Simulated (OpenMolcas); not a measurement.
# CH3 (SMILES [CH3]): levels of theory compared

Aim: a comparison of 6 runs (UHF/STO-3G, U-r2SCAN/STO-3G, UB3LYP/STO-3G, USVWN5/STO-3G, ROMP2/STO-3G, ROCCSD(T)/STO-3G) of CH3. 

The calculation is run with OpenMolcas 26.06.

## 1. Starting point

The species is CH3 (4 atoms), meant as a doublet with charge 0. SMILES: `[CH3]`. The shape is that of a PBE0-D4/def2-TZVP optimisation.

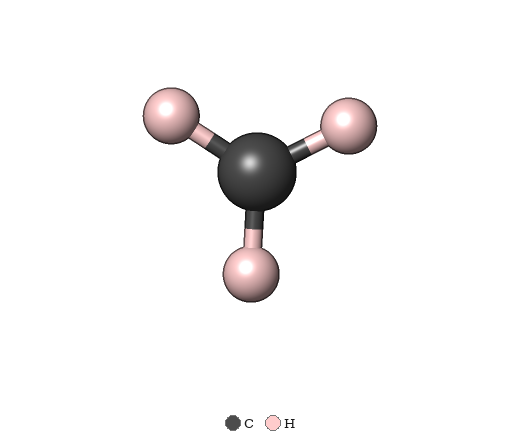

Viewed from a chosen angle; carbon dark grey, hydrogen pink.

## 2. A single-point energy at UHF/STO-3G (run 1)

File input.xyz:

```xyz
4

C      0.000000     0.000000     0.000000
H      0.091200     0.901900     0.587200
H     -0.883200    -0.167600    -0.598700
H      0.792000    -0.734300     0.011400
```

File calc.inp:

```
&GATEWAY
  BasLib = $CurrDir
  Coord = input.xyz
  Basis = STO-3G
  Group = NoSym

&SEWARD

&SCF
  UHF
  Spin = 2
  Thresholds = 1e-10 1e-07 1e-07 1e-05
  PrOrbitals = 1 1
```

The basis set STO-3G is read from a file made from the Basis Set Exchange's data (not shown).

Started as:

```sh
export MOLCAS_MEM=1860
pymolcas calc.inp > calc.log
```

Standard output:

```text
--- Start Module: gateway ---
[...]
--- Stop Module: gateway /rc=_RC_ALL_IS_WELL_ ---
--- Start Module: seward ---
[...]
      Basis functions            8
--- Stop Module: seward /rc=_RC_ALL_IS_WELL_ ---
--- Start Module: scf ---
[...]
       Convergence after  10 Iterations
[...]
::    Total SCF energy                                -39.0767010719
[...]
      Total spin, S                                     0.5076211525
[...]
      Total electronic charge=    9.000000
      Total            charge=   -0.000000
[...]
      Dipole Moment (debye):
      Origin of the operator (angstrom)=    0.0000   -0.0000   -0.0000
                   X=  1.7794E-05               Y=  1.5961E-05               Z= -2.1486E-05           Total=  3.2141E-05
      Quadrupole Moment (debye*angstrom):
[...]
--- Stop Module: scf /rc=_RC_ALL_IS_WELL_ ---
[...]
```

It took 1.5 s on 1 thread of Arm Neoverse V2, shared host; peak memory 0.37 GiB.

## 3. The energy at U-r2SCAN/STO-3G (run 2)

input.xyz is that of step 2.

File calc.inp:

```
&gateway
 baslib
 $CurrDir
 coord
 input.xyz
 basis
 STO-3G
 group
 NoSym

&seward
 gridinput
 Grid=UltraFine
 End of Grid

&scf
 uhf
 spin
 2
 ksdft
 2
 1.0 MGGA_X_R2SCAN
 1.0 MGGA_C_R2SCAN
 thresholds
 1e-10 1e-07 1e-07 1e-05
 prorbitals
 1 1
```

The basis set STO-3G is read from a file made from the Basis Set Exchange's data (not shown).

Started as:

```sh
export MOLCAS_MEM=1860
pymolcas calc.inp > calc.log
```

Standard output:

```text
--- Start Module: gateway ---
[...]
--- Stop Module: gateway /rc=_RC_ALL_IS_WELL_ ---
--- Start Module: seward ---
[...]
      Basis functions            8
--- Stop Module: seward /rc=_RC_ALL_IS_WELL_ ---
--- Start Module: scf ---
[...]
       Convergence after  10 Iterations
[...]
::    Total KS-DFT energy                             -39.3196523502
[...]
      Total spin, S                                     0.5032179212
[...]
      Total electronic charge=    9.000000
      Total            charge=   -0.000000
[...]
      Dipole Moment (debye):
      Origin of the operator (angstrom)=    0.0000   -0.0000   -0.0000
                   X=  3.8775E-05               Y=  2.1357E-05               Z= -1.1473E-05           Total=  4.5730E-05
      Quadrupole Moment (debye*angstrom):
[...]
--- Stop Module: scf /rc=_RC_ALL_IS_WELL_ ---
[...]
```

Run time: 4.5 s. Hardware: 1 thread of Arm Neoverse V2, shared host; peak memory 0.37 GiB.

Runs 3 to 5 aren't shown in full; the table further down has their settings and results.

## 4. A single-point energy at ROCCSD(T)/STO-3G (run 6)

input.xyz is that of step 3.

File calc.input:

```
* CH3 CCSD(T)

&GATEWAY
  BasLib=$CurrDir
  Coord=input.xyz
  Basis=STO-3G
  Group=NoSym

&SEWARD

&SCF
  UHF
  Spin=2
  Thresholds=1e-10 1e-07 1e-07 1e-05
  PrOrbitals=1 1

&RASSCF
  FileOrb=$Project.UnaOrb
  Spin=2
  Nactel=1 0 0
  Inactive=4
  Ras2=1
  OutOrbitals=Canonical
  OrbListing=Nothing

&MOTRA
  JobIph
  Frozen=1

&CCSDT
  CCT
  Triples=3
  Iterations=80
  Accuracy=1e-08
  Extrapolation=5 4
```

The basis set STO-3G is read from a file made from the Basis Set Exchange's data (not shown).

Started as:

```sh
export MOLCAS_MEM=1860
pymolcas calc.input > calc.log
```

Standard output:

```text
--- Start Module: gateway ---
[...]
--- Stop Module: gateway /rc=_RC_ALL_IS_WELL_ ---
[...]
      Basis functions            8
[...]
       Convergence after  10 Iterations
[...]
::    Total SCF energy                                -39.0767010719
[...]
      Total spin, S                                     0.5076211525
[...]
      Number of active orbitals                  1
[...]
      Spin quantum number                      0.5
[...]
      Active orbitals                            1
[...]
      Number of CSFs                             1
[...]
      Number of root(s) required                 1
[...]
      Convergence after  5 iterations
[...]
      printout of CI-coefficients larger than  0.05 for root  1
      energy=     -39.072116
      conf/sym  1     Coeff  Weight
             1  u   1.00000 1.00000
      Natural orbitals and occupation numbers for root  1
      sym 1:   1.000000
      ************************************************************************************************************************
      *                                                    Final results                                                     *
[...]
::    RASSCF root number  1 Total energy:    -39.07211567
[...]
      Total electronic charge=    9.000000
      Total            charge=   -0.000000
[...]
      Dipole Moment (debye):
      Origin of the operator (angstrom)=    0.0000   -0.0000   -0.0000
                   X=  1.8515E-05               Y=  1.6974E-05               Z= -2.2732E-05           Total=  3.3877E-05
      Quadrupole Moment (debye*angstrom):
[...]
--- Start Module: motra ---
[...]
      *** WARNING: Default frozen orbitals is overwritten by user input.
      *** Default values:   1
[...]
--- Stop Module: motra /rc=_RC_ALL_IS_WELL_ ---
--- Start Module: ccsdt ---
[...]
      Convergence after                    13  Iterations
      Total energy (diff) :     -39.13422500       0.00000001
[...]
 METHOD                       : CCSD+T(CCSD)+<T3(1)WT1>+<T3(1)UT2> = CCSD(T)
[...]
       CCSD     =       -39.1342250000625
[...]
--- Stop Module: ccsdt /rc=_RC_ALL_IS_WELL_ ---
[...]
```

Wall time 2.4 s (1 thread of Arm Neoverse V2, shared host); peak memory 0.37 GiB.

## 5. All runs side by side

| run | level | integration grid | frozen core orbitals | energy (Eh) | dipole moment (D) | HOMO energy (eV) | LUMO energy (eV) | wall time |
| --- | --- | --- | --- | --- | --- | --- | --- | --- |
| 1 | UHF/STO-3G | – | – | -39.076701 | 0.00 | -9.70 | 9.10 | 1.5 s |
| 2 | U-r2SCAN/STO-3G | UltraFine | – | -39.319652 | 0.00 | -3.69 | 1.80 | 4.5 s |
| 3 | UB3LYP/STO-3G | UltraFine | – | -39.343905 | 0.00 | -4.46 | 1.75 | 3.6 s |
| 4 | USVWN5/STO-3G | UltraFine | – | -38.924780 | 0.00 | -2.63 | 0.13 | 3.3 s |
| 5 | ROMP2/STO-3G | – | 1 | -39.114394 | – | – | – | 2.1 s |
| 6 | ROCCSD(T)/STO-3G | – | 1 | -39.134347 | – | – | – | 2.4 s |

## 6. Summary of results

```
             quantity         value
  run 6: total energy  -39.13435 Eh
run 6: (T) correction     -0.12 mEh
```

In words: Totals of different functionals can't be ranked against each other. In runs 1, 2, 3, 4, 5, 6 the basis is minimal, so the values are rough. All runs together took 18 s, the longest 4.5 s.
